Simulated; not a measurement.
## Single-point calculation, with input and output: Hf₃S₂

The run: single-point calculation of Hf₃S₂ (5 atoms in the cell). Method and program: DFT PBE, scalar-relativistic, plane waves, PAW, no spin polarisation.

The structure was made by swapping elements on the sites of another compound; it need not be a known phase. It belongs to a series of runs on one base structure; here: anti-tetradymite type (R-3m, No. 166). Figures and captions count atoms from 1; the log counts them from 0 in places.

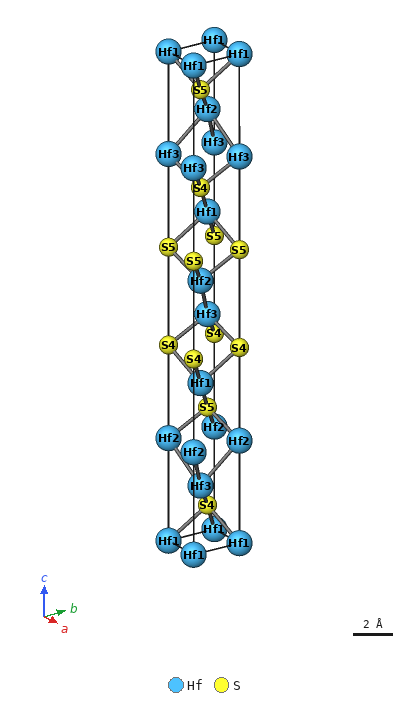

**Figure 1.** The structure (ball-and-stick view of the cell 3 times as large as that of the calculation, set on its symmetry axes, seen slightly off an axis; atoms are numbered from 1 in the order of the input). Near neighbours in the crystal (not all of them lie inside the picture): Hf has 6 S at 2.74 Å; Hf has 3 Hf at 3.07 Å and 3 S at 2.60 Å; S has 6 Hf at 2.60 to 2.74 Å.

### Input file
```yaml
crystal:
  lattice:
    - [1.8532853201, 1.0699947784, 8.5909175481]
    - [-1.8532853201, 1.0699947784, 8.5909175481]
    - [0.0, -2.1399895569, 8.5909175481]
  atoms:
    - { symbol: Hf, position: [0.0, 0.0, 0.0] }
    - { symbol: Hf, position: [0.2095, 0.2095, 0.2095] }
    - { symbol: Hf, position: [0.7905, 0.7905, 0.7905] }
    - { symbol: S, position: [0.4, 0.4, 0.4] }
    - { symbol: S, position: [0.6, 0.6, 0.6] }
basis:
  ecutwfc: 420
kpoints:
  mp_grid: { grid: [6, 6, 6] }
hamiltonian:
  xc: pbe
scf:
  occupations: { method: gaussian, width: 0.1 }
  lower_state_search: "off"
output:
  forces: true
  stress: true
  eigenvalues: true
```

Hardware: 1 thread of Intel Xeon (Granite Rapids), 192 GiB of memory available, shared host.

Run as:
```bash
dft run input.yaml --threads 1 --pin off --max-ram 2560MiB --backend cpu --events-out ev --progress --plain --runs-dir out
```

### What the program printed
```
basis.fft_grid_basis auto: the FFT boxes are laid along the combinations [[1, 0, -1], [0, 1, -1], [0, 0, 1]] of the cell's own vectors, 3.707, 3.707 and 8.853 Å long. The dense box has 25×25×60 points. Along the cell's own vectors, as sized, it would have 60×60×60, 5.76 times as many. Of the 12 symmetry operations that the crystal satisfies within crystal.symmetry.tolerance (time reversal apart; of a slab, those that keep its plane) the dense box along the cell's own vectors carries 12, and the one as laid loses 8 of those. basis.fft_grid_basis: typed keeps the cell's own vectors: state it where this run's energies or levels are differenced outside the engine with another run's, or held beside a run that keeps those vectors.
Engine: dft, x86_64-unknown-linux-gnu
Pseudopotentials: kind: paw
Pseudopotential: Hf, paw, valence charge 26, recommended cutoff 420 eV (normal), Hf.paw
Pseudopotential: S, paw, valence charge 6, recommended cutoff 420 eV (normal), S.paw
Functional definition: PBE
  parameter kappa = 0.804
  parameter beta = 0.06672455060314922
  exchange = pbe_x(kappa = kappa, mu = beta*pi^2/3)
  correlation = pbe_c(beta = beta)
Crystal: 5 atoms, lattice volume = 102.215 Å³
Basis set: ecut = 420 eV, 1991 PW (Γ), FFT grids on a1−a3, a2−a3, a3, exchange–correlation on 50×50×120 points (8 copies of the dense FFT grid, shifted against one another)
Bands: 54, of which v1, the nominal top of the filled ones, is band 45 counted from 1 (44 counted from 0)
Symmetry: 12 space group operations
Space group: R-3m (ITA 166), of the structure as read, at distance tolerance 4.7e-5 Å
k-points: 32 of 216
Non-local potential: Hf, projectors of the file, l = 0: 3, l = 1: 2, l = 2: 2, l = 3: 3
Non-local potential: S, projectors of the file, l = 0: 2, l = 1: 2, l = 2: 2
PAW form: soft (Blöchl's): semilocal exchange-correlation on the pseudo side does not see the compensation charge
PAW one-centre angular grid: Hf, 590 points (default); XC on 64 Gauss nodes
PAW one-centre angular grid: S, 110 points (default); XC on 64 Gauss nodes
Initial density: superposition of atomic densities (neutral atoms: chi_scale 0, normalization atom), corrected by the library's trained network
Initial wavefunctions: pseudopotential atomic-orbital guess
Functional: x = pbe(κ = 0.804, μ = 0.2195149727645171), c = pbe(β = 0.06672455060314922)
SCF iter   1: F=—  HF=-48972.526469 eV  |F-HF|=—  |Δ(HF+E_count)|=         —  Δρ=5.18e-3  dr2=2.05e-1  ethr=1.77e-3  ⟨swp⟩=5.4  Hψ=5559  notcnv=0
preconditioner: auto → Kerker (q_TF=auto, 2.671 Å⁻¹)  [metal: Δε(μ)=0.036 eV  Ē_g=16.727 eV  σ=0.100 eV  W_gap=0.20  n_scr=36 (ndim 8)  ℏωp=33.7 eV  f_vac=0.000  D(μ)=3.50/eV (n_scr^D=30)]
SCF iter   2: F=—  HF=-48972.515965 eV  |F-HF|=—  |Δ(HF+E_count)|=   1.05e-2  Δρ=2.96e-3  dr2=5.22e-2  ethr=2.28e-4  ⟨swp⟩=1.0  Hψ=2016  notcnv=0
SCF iter   3: F=—  HF=-48972.513621 eV  |F-HF|=—  |Δ(HF+E_count)|=   2.34e-3  Δρ=1.25e-3  dr2=8.05e-3  ethr=5.80e-5  ⟨swp⟩=2.5  Hψ=2678  notcnv=0
SCF iter   4: F=—  HF=-48972.511435 eV  |F-HF|=—  |Δ(HF+E_count)|=   2.19e-3  Δρ=7.40e-4  dr2=1.12e-3  ethr=8.95e-6  ⟨swp⟩=2.0  Hψ=2573  notcnv=0
SCF iter   5: F=—  HF=-48972.511162 eV  |F-HF|=—  |Δ(HF+E_count)|=   2.72e-4  Δρ=2.16e-4  dr2=9.74e-5  ethr=1.24e-6  ⟨swp⟩=2.0  Hψ=2983  notcnv=0
SCF iter   6: F=—  HF=-48972.511237 eV  |F-HF|=—  |Δ(HF+E_count)|=   7.48e-5  Δρ=8.13e-5  dr2=8.93e-6  ethr=1.08e-7  ⟨swp⟩=2.0  Hψ=3125  notcnv=0
SCF iter   7: F=—  HF=-48972.511235 eV  |F-HF|=—  |Δ(HF+E_count)|=   2.42e-6  Δρ=5.78e-5  dr2=4.59e-6  ethr=9.93e-9  ⟨swp⟩=2.3  Hψ=3133  notcnv=0
SCF iter   8: F=—  HF=-48972.511232 eV  |F-HF|=—  |Δ(HF+E_count)|=   2.91e-6  Δρ=1.88e-5  dr2=6.05e-7  ethr=5.10e-9  ⟨swp⟩=2.0  Hψ=3105  notcnv=0
SCF iter   9: F=-48972.511232 eV  HF=-48972.511232 eV  |F-HF|=4.59e-8  |Δ(HF+E_count)|=   1.02e-7  Δρ=6.21e-6  dr2=5.70e-8  ethr=1.11e-10  ⟨swp⟩=9.4  Hψ=7755  notcnv=0
SCF 1 converged in 9 iterations: F = -48972.511232 eV  dr2 = 5.70e-8
  greatest PAW one-centre occupation: 0.998 electrons in one spin orbital (limit 2), on the Hf atom at site 0 (counted from 0), in its partial waves of l = 3
```

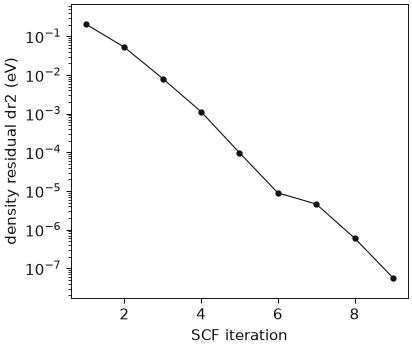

**Figure 2.** Convergence of the self-consistent field: density residual dr2 against the SCF iteration. The residual falls at every step.

```
SCF converged after 9 iterations
Free energy (F): -48972.511232 eV
Harris-Foulkes:  -48972.511232 eV  (|F-HF|=4.59e-8)
Internal energy: -48972.491925 eV  (E = F + TS)
E sigma→0 (E₀):  -48972.501578 eV
Entropy (-TS):   -0.019307 eV (-3.861 meV/atom)
Fermi energy:    16.783777 eV
--- Per-component energies (eV) ---
  E_band       = -115.814171
  E_kinetic    = 1478.950448
  E_local      = -17611.107170  (includes V_loc(G=0)·N_el)
  E_nonlocal   = -3679.608894
  E_hartree    = 8198.148209
  E_xc         = -1091.723312
  E_vxc        = -970.624948  (∫ρ·V_xc dr)
  E_paw        = -21978.390898  (= ΣΔE_a)
  E_vpaw       = 4270.278148  (= ΣTr[D̂ρ^β])
  E_aug_tail   = -0.000000  (compensation charges beyond the density's cutoff)
  E_ewald      = -14288.760307
  E_smearing   = -0.019307  (= −TS)
  E_closure    = -0.000000  (closes the sum)
  Σ components = -48972.511232   (vs F -48972.511232, Δ=0.00e0)
--- Forces (eV/Å), atoms counted from 1 ---
  atom   1  Hf    -0.00000000     0.00000000     0.00000000
  atom   2  Hf    -0.00000000    -0.00000000     0.86784316
  atom   3  Hf     0.00000000     0.00000000    -0.86784316
  atom   4  S      0.00000000     0.00000000    -1.27809061
  atom   5  S     -0.00000000    -0.00000000     1.27809061
  max |Σ_I F_I| component: 2.22e-16 eV/Å
--- Stress (GPa, compression-positive) ---
      -11.331868       0.000000      -0.000000
        0.000000     -11.331868      -0.000000
       -0.000000      -0.000000      -4.847383
  P = ⅓ Tr σ = -9.1704 GPa (-91.704 kbar)
--- Band table (eV; the first three rows and the last of 32) ---
  k-point 0: bands = ["-46.8190", "-45.7527", "-45.7104", "-15.5130", "-15.3871", "-15.3871", "-14.5803", "-14.4077", "-14.4077", "-14.2831", "-14.2831", "-14.2192", "1.1469", "1.7278", "3.1811", "3.1811", "3.1949", "3.2007", "3.2007", "3.2103", "3.2201", "4.2746", "4.2746", "4.2804", "4.2815", "4.2815", "4.2955", "4.3020", "4.3055", "4.3119", "4.3120", "4.3124", "4.3124", "4.3133", "4.3133", "8.8834", "11.1247", "11.6825", "11.6825", "12.5090", "12.5090", "13.6594", "16.0587", "16.3928", "16.3928", "16.5313", "16.6311", "16.6311", "17.0764", "17.0764", "18.7234", "19.3095", "19.3923", "19.3923"]
  k-point 1: bands = ["-46.8179", "-45.7490", "-45.7117", "-15.5062", "-15.4218", "-15.3952", "-14.5700", "-14.4656", "-14.4237", "-14.3073", "-14.2839", "-14.2067", "1.3652", "1.7985", "3.1829", "3.1855", "3.1954", "3.1989", "3.2006", "3.2129", "3.2159", "4.2748", "4.2759", "4.2839", "4.2859", "4.2863", "4.2954", "4.2997", "4.3010", "4.3046", "4.3062", "4.3125", "4.3135", "4.3141", "4.3230", "9.3185", "10.8909", "11.2123", "11.4775", "11.7081", "12.2270", "14.2268", "15.2001", "15.8819", "16.7399", "16.8892", "17.1093", "17.5408", "17.8642", "18.0050", "18.1922", "18.3744", "19.0028", "19.2655"]
  k-point 2: bands = ["-46.8157", "-45.7403", "-45.7159", "-15.4939", "-15.4886", "-15.4114", "-14.5737", "-14.5558", "-14.4535", "-14.3211", "-14.2876", "-14.2159", "1.8147", "1.9621", "3.1860", "3.1907", "3.1965", "3.2003", "3.2064", "3.2084", "3.2194", "4.2772", "4.2816", "4.2856", "4.2862", "4.2945", "4.2956", "4.2988", "4.2995", "4.3022", "4.3058", "4.3125", "4.3130", "4.3131", "4.3308", "9.5953", "10.2783", "10.4869", "11.1789", "11.5537", "11.9630", "14.4159", "14.8269", "15.6668", "16.4026", "17.4539", "17.7996", "18.0044", "18.1587", "18.3522", "18.8223", "19.0315", "19.6695", "20.0124"]
  k-point 31: bands = ["-46.8190", "-45.7527", "-45.7104", "-15.5137", "-15.3871", "-15.3871", "-14.5766", "-14.4077", "-14.4077", "-14.2831", "-14.2831", "-14.2223", "1.2137", "1.6469", "3.1811", "3.1811", "3.1927", "3.2007", "3.2007", "3.2102", "3.2201", "4.2748", "4.2748", "4.2813", "4.2813", "4.2822", "4.2860", "4.3007", "4.3055", "4.3120", "4.3125", "4.3125", "4.3131", "4.3131", "4.3202", "9.2687", "10.3608", "11.7725", "11.7725", "12.3566", "12.3566", "15.0526", "15.1008", "16.1560", "16.1560", "16.9578", "17.3008", "17.3008", "17.7231", "17.9486", "17.9486", "18.0832", "18.0832", "18.4900"]
```

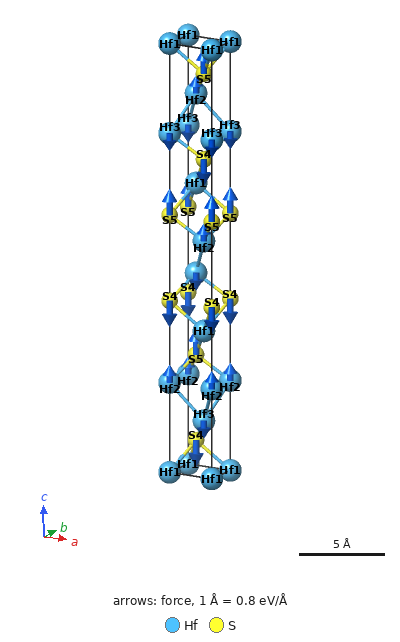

**Figure 3.** Forces on the atoms as blue arrows (ball-and-stick view of the cell 3 times as large as that of the calculation, set on its symmetry axes, seen slightly off an axis; atoms are numbered from 1 in the order of the input). The largest act on S4, S5 (1.28 eV/Å); Hf2, Hf3 (0.87 eV/Å). The geometry is not a stationary point of this energy.

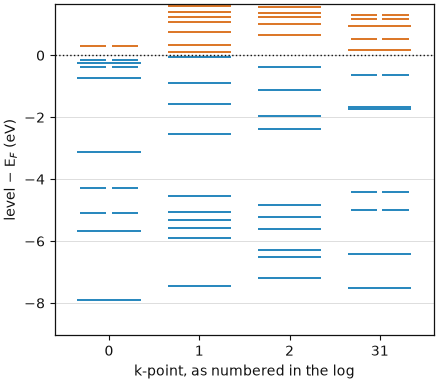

**Figure 4.** Kohn–Sham levels near the Fermi level (dotted) at the few k-points that the log prints; levels within 0.02 eV of each other stand side by side. The system is metallic on the full mesh.

### Key numbers

```csv
quantity,value
outcome,converged
space group (tolerance 0.01 Å),R-3m (166)
electrons treated,90
free energy,−48972.5112 eV
Fermi energy,16.784 eV
gap on the k-point mesh,none (metallic)
pressure,−9.17 GPa
largest force (length of the vector),1.278 eV/Å
wall time,5.2 s
peak memory,0.48 GiB
```

Spin–orbit coupling is left out, which matters for Hf.
